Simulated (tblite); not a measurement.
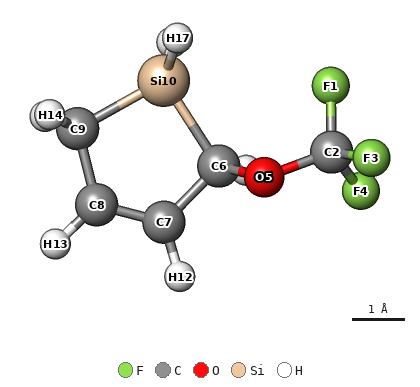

Figure 1. The input geometry (ball-and-stick view, seen on its broad side; atoms are numbered from 1 in the order of the input). Bond lengths as drawn: C–C 1.34 to 1.51 Å, C–F 1.34 to 1.35 Å, C–H 1.09 to 1.10 Å, C–O 1.41 to 1.43 Å, C–Si 1.90 to 1.96 Å and H–Si 1.48 to 1.49 Å.

**Geometry relaxation of C₅H₇F₃OSi (part 1 of 4)**

System: C₅H₇F₃OSi.
Method: GFN2-xTB geometry optimisation, gas phase (tblite 0.8.0).

It belongs to a series of runs on one base structure; here: H on C replaced by OCF3.

### What the program printed
```
step      E/eV     max force
  0    -931.97549    3.390
  1    -932.23290    0.860
  2    -932.26216    0.993
  3    -932.28104    0.520
  4    -932.29423    0.233
  5    -932.30154    0.231
  6    -932.30586    0.193
  7    -932.31056    0.133
  8    -932.31437    0.148
  9    -932.31646    0.089
 10    -932.31753    0.083
 11    -932.31856    0.086
 12    -932.31984    0.110
 13    -932.32100    0.088
 14    -932.32180    0.062
 15    -932.32239    0.062
 16    -932.32299    0.072
 17    -932.32354    0.062
 18    -932.32394    0.045
 19    -932.32426    0.043
 20    -932.32459    0.060
 21    -932.32495    0.059
 22    -932.32525    0.044
 23    -932.32551    0.052
 24    -932.32581    0.064
 25    -932.32622    0.073
 26    -932.32667    0.063
 27    -932.32699    0.039
 28    -932.32719    0.036
 29    -932.32737    0.039
 30    -932.32759    0.044
 31    -932.32781    0.042
 32    -932.32799    0.035
 33    -932.32816    0.034
 34    -932.32837    0.050
 35    -932.32863    0.048
 36    -932.32890    0.048
 37    -932.32914    0.057
 38    -932.32938    0.061
 39    -932.32964    0.050
 40    -932.32988    0.033
 41    -932.33006    0.026
 42    -932.33022    0.038
 43    -932.33039    0.045
 44    -932.33057    0.036
 45    -932.33073    0.028
 46    -932.33086    0.027
 47    -932.33098    0.028
 48    -932.33110    0.030
 49    -932.33122    0.028
 50    -932.33135    0.036
 51    -932.33148    0.035
 52    -932.33162    0.032
 53    -932.33178    0.030
 54    -932.33192    0.026
 55    -932.33206    0.030
 56    -932.33221    0.029
 57    -932.33236    0.031
 58    -932.33250    0.032
 59    -932.33262    0.028
 60    -932.33272    0.026
 61    -932.33281    0.023
 62    -932.33288    0.024
 63    -932.33293    0.019
 64    -932.33296    0.017
 65    -932.33299    0.014
 66    -932.33301    0.016
 67    -932.33304    0.016
 68    -932.33307    0.018
 69    -932.33312    0.023
 70    -932.33319    0.023
 71    -932.33329    0.030
 72    -932.33340    0.029
 73    -932.33351    0.028
 74    -932.33362    0.029
 75    -932.33376    0.035
 76    -932.33394    0.047
 77    -932.33414    0.046
 78    -932.33435    0.035
 79    -932.33452    0.027
 80    -932.33463    0.021
 81    -932.33471    0.024
 82    -932.33480    0.024
 83    -932.33492    0.027
 84    -932.33503    0.039
 85    -932.33512    0.033
 86    -932.33520    0.017
 87    -932.33524    0.011
 88    -932.33527    0.011
 89    -932.33530    0.011
 90    -932.33532    0.009
```

### Trajectory as extended XYZ (Å, eV, eV/Å), 48 of the 91 frames kept, from step=0 to step=90
```
17
Properties=species:S:1:pos:R:3:forces:R:3 step=0 energy=-931.97549
F     2.5346   -0.0405   -1.4500    0.3280   0.0420   0.4480
C     2.6951    0.2571   -0.1547   -2.0310   1.2150   1.7030
F     3.6080    1.2458   -0.0332   -0.8100  -0.9150  -0.2390
F     3.1759   -0.8283    0.4825    0.0800   0.3760  -0.5830
O     1.4808    0.6575    0.4487    2.9540  -0.6160  -1.5450
C     0.4531   -0.3127    0.2342   -1.4070  -0.3550   0.0210
C    -0.5063   -0.1880    1.3999   -0.8500   0.0090   0.1530
C    -1.8040    0.0510    1.1722    0.5960  -0.1280  -0.0200
C    -2.2728    0.1863   -0.2589    0.1830   0.1400   0.2070
Si   -0.7126   -0.0473   -1.3189    0.5410   0.3350  -0.2410
H     0.8521   -1.3363    0.2122    0.2580   0.2000   0.1930
H    -0.1299   -0.3004    2.4165    0.0520   0.0780  -0.3860
H    -2.5309    0.1436    1.9889    0.3750  -0.0530  -0.4640
H    -2.7030    1.1810   -0.4282   -0.1650  -0.2770   0.1620
H    -3.0246   -0.5673   -0.4975   -0.1270   0.1790   0.1550
H    -0.7783   -1.2758   -2.1459    0.1000   0.2890   0.1710
H    -0.3441    1.1864   -2.0775   -0.0760  -0.5160   0.2660
17
Properties=species:S:1:pos:R:3:forces:R:3 step=2 energy=-932.26216
F     2.5443   -0.0396   -1.4371    0.1330  -0.0460   0.0570
C     2.6497    0.2806   -0.1179    0.3830  -0.3560  -0.2470
F     3.5860    1.2240   -0.0386   -0.1980   0.0020   0.0300
F     3.1802   -0.8206    0.4665    0.1650  -0.0950  -0.1570
O     1.5373    0.6440    0.4133   -0.9560   0.2170   0.1590
C     0.4222   -0.3209    0.2364   -0.0010  -0.0550   0.0410
C    -0.5119   -0.1897    1.4058   -0.7030   0.1570  -0.2630
C    -1.8049    0.0508    1.1681    0.7660  -0.1240  -0.0820
C    -2.2656    0.1884   -0.2545    0.0870   0.0000  -0.1020
Si   -0.6987   -0.0382   -1.3254    0.1010   0.0350   0.0410
H     0.8582   -1.3289    0.2186    0.0710   0.1360   0.1370
H    -0.1284   -0.2980    2.4049    0.1460   0.0170   0.0370
H    -2.5191    0.1418    1.9742   -0.0050  -0.0110  -0.0920
H    -2.7089    1.1731   -0.4222   -0.1510  -0.1220   0.1480
H    -3.0273   -0.5604   -0.4916   -0.0070   0.1710   0.1390
H    -0.7746   -1.2662   -2.1402    0.1080   0.1970   0.1070
H    -0.3454    1.1718   -2.0702    0.0610  -0.1230   0.0470
17
Properties=species:S:1:pos:R:3:forces:R:3 step=4 energy=-932.29423
F     2.5506   -0.0415   -1.4336    0.0390  -0.0780  -0.0600
C     2.6499    0.2727   -0.1191   -0.2310  -0.0290   0.0130
F     3.5755    1.2219   -0.0377   -0.1330   0.0870   0.0850
F     3.1868   -0.8233    0.4585    0.0330  -0.0740  -0.0430
O     1.5163    0.6473    0.4109   -0.0170  -0.0660  -0.1200
C     0.4172   -0.3232    0.2378    0.0030   0.0070  -0.0280
C    -0.5197   -0.1880    1.4026    0.2040  -0.0530   0.0260
C    -1.7961    0.0497    1.1626   -0.1500   0.0380  -0.0810
C    -2.2604    0.1886   -0.2575    0.0300   0.0230  -0.0630
Si   -0.6933   -0.0359   -1.3241    0.0060  -0.0170   0.0940
H     0.8620   -1.3232    0.2254    0.0700   0.0110   0.1330
H    -0.1239   -0.2966    2.4015    0.0580   0.0320  -0.0560
H    -2.5156    0.1409    1.9663    0.0080  -0.0030  -0.1110
H    -2.7157    1.1676   -0.4152   -0.1060  -0.0310   0.1120
H    -3.0280   -0.5532   -0.4851   -0.0190   0.0580   0.0870
H    -0.7697   -1.2574   -2.1355    0.0990   0.0850   0.0320
H    -0.3427    1.1656   -2.0677    0.1060   0.0100  -0.0190
17
Properties=species:S:1:pos:R:3:forces:R:3 step=6 energy=-932.30586
F     2.5567   -0.0471   -1.4342   -0.0380  -0.0650  -0.0910
C     2.6391    0.2671   -0.1189   -0.0330   0.0420  -0.0520
F     3.5591    1.2237   -0.0324   -0.1220   0.0800   0.0940
F     3.1919   -0.8281    0.4504   -0.1060   0.0050   0.0240
O     1.5039    0.6459    0.4019    0.1650  -0.0650  -0.0750
C     0.4132   -0.3257    0.2374    0.0660  -0.0450  -0.0180
C    -0.5181   -0.1889    1.4011    0.0450  -0.0180  -0.0020
C    -1.7942    0.0503    1.1553    0.0060   0.0070   0.0320
C    -2.2561    0.1904   -0.2619   -0.0780   0.0340   0.0270
Si   -0.6889   -0.0342   -1.3194   -0.0340   0.0280  -0.0010
H     0.8685   -1.3190    0.2374    0.0450  -0.0770   0.0830
H    -0.1175   -0.2938    2.3964    0.0410   0.0200   0.0090
H    -2.5132    0.1403    1.9550   -0.0710   0.0150  -0.0210
H    -2.7261    1.1626   -0.4045   -0.0570   0.0680   0.0440
H    -3.0299   -0.5456   -0.4762   -0.0290  -0.0500   0.0080
H    -0.7606   -1.2473   -2.1308    0.0820  -0.0340  -0.0390
H    -0.3349    1.1616   -2.0667    0.1180   0.0550  -0.0230
17
Properties=species:S:1:pos:R:3:forces:R:3 step=8 energy=-932.31437
F     2.5587   -0.0563   -1.4417    0.0000   0.0140  -0.0100
C     2.6323    0.2639   -0.1251    0.1150   0.0010  -0.0620
F     3.5381    1.2321   -0.0214   -0.0160   0.0150  -0.0170
F     3.1876   -0.8315    0.4462   -0.0920   0.0560   0.0050
O     1.5013    0.6412    0.3916   -0.0170   0.0040   0.0030
C     0.4158   -0.3312    0.2359   -0.0080  -0.0820   0.0170
C    -0.5138   -0.1906    1.3996   -0.1400   0.0410  -0.0240
C    -1.7917    0.0512    1.1523    0.1250  -0.0180   0.0720
C    -2.2589    0.1944   -0.2632   -0.0560   0.0130   0.0730
Si   -0.6884   -0.0308   -1.3163   -0.0120   0.0510  -0.0930
H     0.8769   -1.3221    0.2530    0.0060  -0.0850   0.0140
H    -0.1093   -0.2901    2.3935    0.0170   0.0080   0.0250
H    -2.5172    0.1410    1.9453   -0.0450   0.0170   0.0370
H    -2.7385    1.1642   -0.3928   -0.0110   0.0630   0.0030
H    -3.0334   -0.5438   -0.4689   -0.0070  -0.0570  -0.0290
H    -0.7471   -1.2423   -2.1304    0.0550  -0.0440  -0.0460
H    -0.3194    1.1628   -2.0676    0.0850   0.0030   0.0310
17
Properties=species:S:1:pos:R:3:forces:R:3 step=10 energy=-932.31753
F     2.5591   -0.0588   -1.4460    0.0400   0.0450   0.0100
C     2.6334    0.2637   -0.1301   -0.0240   0.0160   0.0100
F     3.5312    1.2371   -0.0184    0.0430  -0.0120  -0.0700
F     3.1812   -0.8303    0.4460   -0.0020   0.0190  -0.0050
O     1.5011    0.6388    0.3878   -0.0730  -0.0010  -0.0190
C     0.4169   -0.3368    0.2356   -0.0540  -0.0470   0.0000
C    -0.5136   -0.1904    1.3995   -0.0230   0.0070   0.0120
C    -1.7903    0.0517    1.1547   -0.0230   0.0100   0.0160
C    -2.2628    0.1965   -0.2603    0.0120  -0.0020   0.0080
Si   -0.6899   -0.0281   -1.3188   -0.0080  -0.0120  -0.0150
H     0.8797   -1.3283    0.2591   -0.0260  -0.0380  -0.0050
H    -0.1061   -0.2883    2.3935   -0.0030   0.0080   0.0010
H    -2.5210    0.1423    1.9442    0.0070   0.0160   0.0400
H    -2.7430    1.1682   -0.3886    0.0070  -0.0050   0.0110
H    -3.0347   -0.5465   -0.4680    0.0230  -0.0010  -0.0100
H    -0.7394   -1.2432   -2.1331    0.0370   0.0040  -0.0240
H    -0.3088    1.1646   -2.0667    0.0670  -0.0070   0.0400
17
Properties=species:S:1:pos:R:3:forces:R:3 step=11 energy=-932.31856
F     2.5602   -0.0580   -1.4469    0.0380   0.0410  -0.0010
C     2.6335    0.2643   -0.1313   -0.0780   0.0250   0.0260
F     3.5309    1.2381   -0.0198    0.0350  -0.0140  -0.0620
F     3.1789   -0.8291    0.4459    0.0240   0.0020   0.0010
O     1.4994    0.6381    0.3863   -0.0520  -0.0090  -0.0350
C     0.4156   -0.3400    0.2356   -0.0450  -0.0200  -0.0090
C    -0.5145   -0.1900    1.3999    0.0370  -0.0200   0.0230
C    -1.7905    0.0521    1.1562   -0.0800   0.0200  -0.0080
C    -2.2638    0.1970   -0.2589    0.0280  -0.0040  -0.0230
Si   -0.6907   -0.0275   -1.3204   -0.0070  -0.0380   0.0300
H     0.8797   -1.3316    0.2604   -0.0390  -0.0150  -0.0050
H    -0.1054   -0.2876    2.3936   -0.0100   0.0090  -0.0060
H    -2.5220    0.1432    1.9454    0.0190   0.0180   0.0350
H    -2.7439    1.1696   -0.3873    0.0110  -0.0290   0.0140
H    -3.0344   -0.5477   -0.4684    0.0280   0.0190   0.0000
H    -0.7362   -1.2438   -2.1349    0.0290   0.0190  -0.0180
H    -0.3038    1.1650   -2.0652    0.0600  -0.0040   0.0370
17
Properties=species:S:1:pos:R:3:forces:R:3 step=13 energy=-932.32100
F     2.5657   -0.0542   -1.4496   -0.0080   0.0110  -0.0340
C     2.6294    0.2667   -0.1337   -0.0740   0.0110   0.0030
F     3.5291    1.2397   -0.0261   -0.0220  -0.0020   0.0000
F     3.1745   -0.8259    0.4450    0.0270  -0.0020   0.0160
O     1.4909    0.6358    0.3794    0.0220  -0.0090  -0.0400
C     0.4096   -0.3496    0.2352    0.0090   0.0360  -0.0060
C    -0.5170   -0.1903    1.4013    0.0610  -0.0540   0.0140
C    -1.7928    0.0539    1.1593   -0.0690   0.0130  -0.0230
C    -2.2646    0.1984   -0.2569    0.0300  -0.0090  -0.0370
Si   -0.6922   -0.0278   -1.3225    0.0120  -0.0490   0.0720
H     0.8776   -1.3402    0.2649   -0.0580   0.0210  -0.0090
H    -0.1035   -0.2850    2.3935   -0.0210   0.0050  -0.0020
H    -2.5235    0.1467    1.9495    0.0260   0.0280   0.0160
H    -2.7466    1.1708   -0.3823    0.0140  -0.0420  -0.0030
H    -3.0322   -0.5488   -0.4684    0.0150   0.0270   0.0050
H    -0.7252   -1.2429   -2.1402    0.0020   0.0320  -0.0170
H    -0.2863    1.1649   -2.0586    0.0350  -0.0160   0.0440
17
Properties=species:S:1:pos:R:3:forces:R:3 step=15 energy=-932.32239
F     2.5686   -0.0518   -1.4529   -0.0380  -0.0150  -0.0270
C     2.6244    0.2676   -0.1357    0.0320  -0.0170  -0.0370
F     3.5252    1.2405   -0.0293   -0.0450   0.0160   0.0300
F     3.1733   -0.8239    0.4446   -0.0110   0.0160   0.0020
O     1.4852    0.6346    0.3730    0.0220   0.0100   0.0000
C     0.4063   -0.3538    0.2351    0.0240   0.0270   0.0170
C    -0.5181   -0.1928    1.4021   -0.0220  -0.0120  -0.0050
C    -1.7946    0.0550    1.1599    0.0400  -0.0120   0.0060
C    -2.2634    0.1987   -0.2573    0.0020  -0.0130   0.0120
Si   -0.6916   -0.0300   -1.3203    0.0240  -0.0080   0.0110
H     0.8734   -1.3439    0.2677   -0.0330   0.0100  -0.0140
H    -0.1030   -0.2831    2.3934   -0.0200  -0.0060   0.0150
H    -2.5228    0.1505    1.9522    0.0160   0.0290  -0.0010
H    -2.7480    1.1690   -0.3791    0.0140  -0.0060  -0.0290
H    -3.0304   -0.5477   -0.4678   -0.0100  -0.0060  -0.0100
H    -0.7181   -1.2400   -2.1441   -0.0120   0.0140  -0.0220
H    -0.2734    1.1630   -2.0514    0.0170  -0.0280   0.0530
17
Properties=species:S:1:pos:R:3:forces:R:3 step=17 energy=-932.32354
F     2.5678   -0.0509   -1.4576   -0.0240  -0.0240   0.0090
C     2.6219    0.2676   -0.1397    0.0460  -0.0090  -0.0190
F     3.5197    1.2425   -0.0298   -0.0200   0.0240   0.0070
F     3.1720   -0.8213    0.4447   -0.0140   0.0070  -0.0320
O     1.4831    0.6342    0.3684   -0.0120   0.0090   0.0290
C     0.4056   -0.3544    0.2362   -0.0010  -0.0120   0.0200
C    -0.5188   -0.1960    1.4029   -0.0360   0.0410   0.0020
C    -1.7948    0.0553    1.1606    0.0590  -0.0140   0.0140
C    -2.2621    0.1977   -0.2571   -0.0140  -0.0140   0.0250
Si   -0.6896   -0.0330   -1.3172    0.0050   0.0140  -0.0310
H     0.8673   -1.3458    0.2681    0.0190  -0.0080  -0.0090
H    -0.1048   -0.2823    2.3946   -0.0100  -0.0160   0.0240
H    -2.5207    0.1558    1.9545    0.0070   0.0190  -0.0130
H    -2.7474    1.1670   -0.3794    0.0160   0.0140  -0.0350
H    -3.0296   -0.5474   -0.4683   -0.0160  -0.0250  -0.0100
H    -0.7141   -1.2367   -2.1491   -0.0170   0.0010  -0.0190
H    -0.2625    1.1597   -2.0417    0.0120  -0.0080   0.0380
17
Properties=species:S:1:pos:R:3:forces:R:3 step=19 energy=-932.32426
F     2.5656   -0.0514   -1.4604   -0.0040  -0.0120   0.0230
C     2.6218    0.2679   -0.1429   -0.0250   0.0140   0.0210
F     3.5159    1.2455   -0.0303    0.0000   0.0120  -0.0210
F     3.1703   -0.8193    0.4433    0.0160  -0.0150  -0.0370
O     1.4824    0.6339    0.3669   -0.0140  -0.0100   0.0180
C     0.4053   -0.3554    0.2378   -0.0100  -0.0200   0.0020
C    -0.5192   -0.1960    1.4044    0.0220   0.0290   0.0160
C    -1.7940    0.0551    1.1619   -0.0130   0.0100  -0.0090
C    -2.2621    0.1961   -0.2558   -0.0030  -0.0090  -0.0120
Si   -0.6886   -0.0348   -1.3164   -0.0150  -0.0040  -0.0030
H     0.8641   -1.3479    0.2674    0.0400  -0.0040   0.0050
H    -0.1070   -0.2827    2.3970   -0.0020  -0.0120   0.0170
H    -2.5189    0.1606    1.9559    0.0010   0.0100  -0.0110
H    -2.7454    1.1666   -0.3821    0.0160  -0.0040  -0.0200
H    -3.0298   -0.5490   -0.4695   -0.0050  -0.0110   0.0080
H    -0.7128   -1.2349   -2.1540   -0.0170   0.0030  -0.0110
H    -0.2544    1.1578   -2.0332    0.0140   0.0230   0.0130
17
Properties=species:S:1:pos:R:3:forces:R:3 step=21 energy=-932.32495
F     2.5630   -0.0530   -1.4610   -0.0080   0.0140   0.0050
C     2.6200    0.2690   -0.1444   -0.0500   0.0100   0.0240
F     3.5116    1.2493   -0.0322   -0.0010  -0.0080  -0.0270
F     3.1700   -0.8186    0.4387    0.0320  -0.0130  -0.0060
O     1.4802    0.6330    0.3671    0.0070  -0.0200   0.0040
C     0.4042   -0.3582    0.2397    0.0050  -0.0080  -0.0070
C    -0.5187   -0.1937    1.4067    0.0340  -0.0250   0.0080
C    -1.7932    0.0557    1.1624   -0.0490   0.0290  -0.0170
C    -2.2624    0.1939   -0.2555    0.0120  -0.0010  -0.0320
Si   -0.6885   -0.0366   -1.3162   -0.0040  -0.0160   0.0220
H     0.8647   -1.3502    0.2676    0.0300   0.0040   0.0220
H    -0.1090   -0.2841    2.4006    0.0000   0.0040  -0.0040
H    -2.5173    0.1661    1.9561   -0.0120   0.0060  -0.0030
H    -2.7424    1.1658   -0.3863    0.0070  -0.0190  -0.0060
H    -3.0305   -0.5513   -0.4699    0.0060   0.0060   0.0220
H    -0.7130   -1.2327   -2.1595   -0.0160   0.0060  -0.0050
H    -0.2454    1.1577   -2.0236    0.0070   0.0320   0.0010
```

Run time: the GFN2-xTB geometry optimisation behind this (17 atoms in its input) took 0.58 s on one thread of Intel Xeon 6975P-C, with a peak memory of 0.18 GiB. The host was shared, so the time is rough.
